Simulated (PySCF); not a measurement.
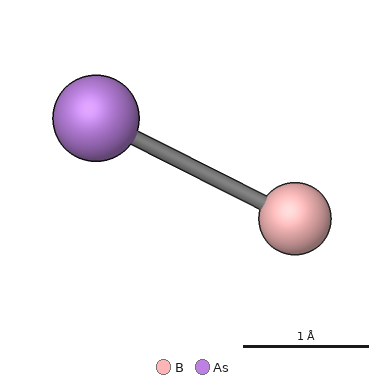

A diatomic species, drawn at its PBE/def2-SVPD (UKS) bond length. Charge −1, doublet. Singly occupied orbitals: σ↑. Program: PySCF 2.14.0; B def2-SVPD, As def2-SVPD; non-relativistic.

Give the equilibrium distance, the harmonic wavenumber and the dissociation energy to ground-configuration atoms with HF/def2-SVPD (ROHF); MN15/def2-SVPD (UKS); MP2/def2-SVPD (ROHF); PBE/def2-SVPD (UKS); PBE0/def2-SVPD (UKS); TPSS/def2-SVPD (UKS); r2SCAN/def2-SVPD (UKS).

The species is BAs(-).

| level | r_e (Å) | ω_e (cm⁻¹) | D_e (eV) |
| --- | --- | --- | --- |
| HF/def2-SVPD (ROHF) | 1.775 | 984 | 3.53 |
| MN15/def2-SVPD (UKS) | 1.781 | 935 | 5.61 |
| MP2/def2-SVPD (ROHF) | 1.812 | 883 | 5.50 |
| PBE/def2-SVPD (UKS) | 1.811 | 875 | 5.86 |
| PBE0/def2-SVPD (UKS) | 1.795 | 914 | 5.49 |
| TPSS/def2-SVPD (UKS) | 1.808 | 880 | 5.51 |
| r2SCAN/def2-SVPD (UKS) | 1.797 | 909 | 5.68 |
